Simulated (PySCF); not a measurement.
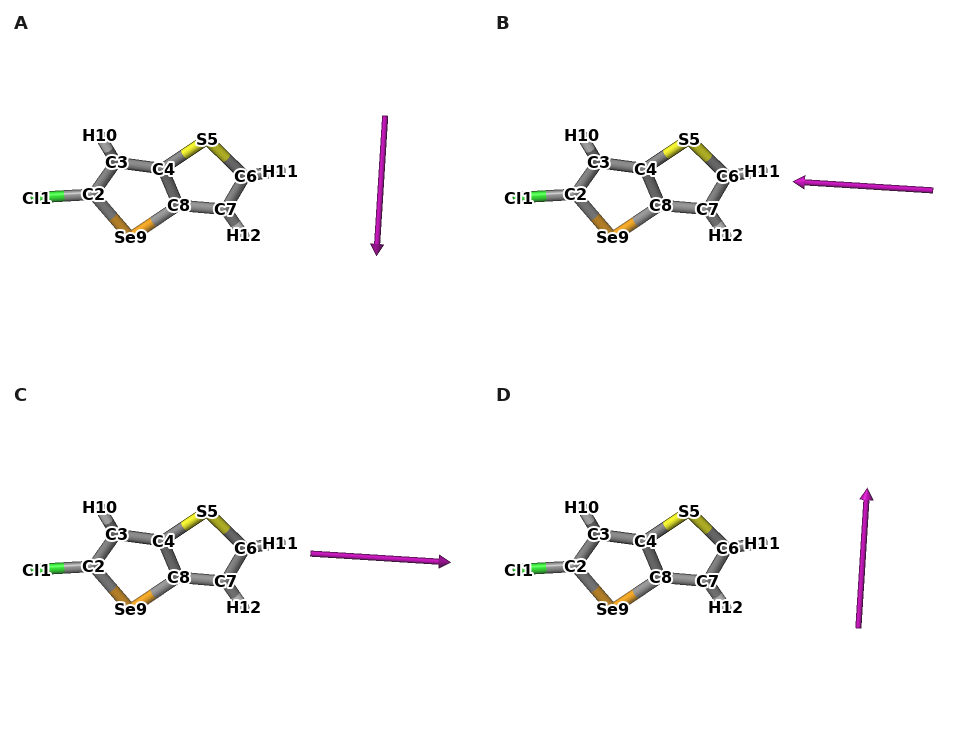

The same molecule four times, each with an arrow. The computed structure is the end point of a GFN2-xTB optimisation. No frequency run is at hand to confirm it as a minimum. Properties computed with B3LYP/pcJ-1 (pcSseg-1 on Se), gas phase (PySCF 2.14.0).

**Which arrow points along the dipole moment, from the negative to the positive end?**

C. The dipole moment is 1.48 D; it points from the side of Cl1 to the side of H11 (the outermost atoms at the two ends).

The geometry is semi-empirical. Around Se such bond lengths and angles can be off by a tenth of an ångström or more and by several degrees, and values that hang on the shape move with them.

Time and hardware: the PySCF run behind this (12 atoms in its input) took 53 s of wall time on one thread (processor not recorded).
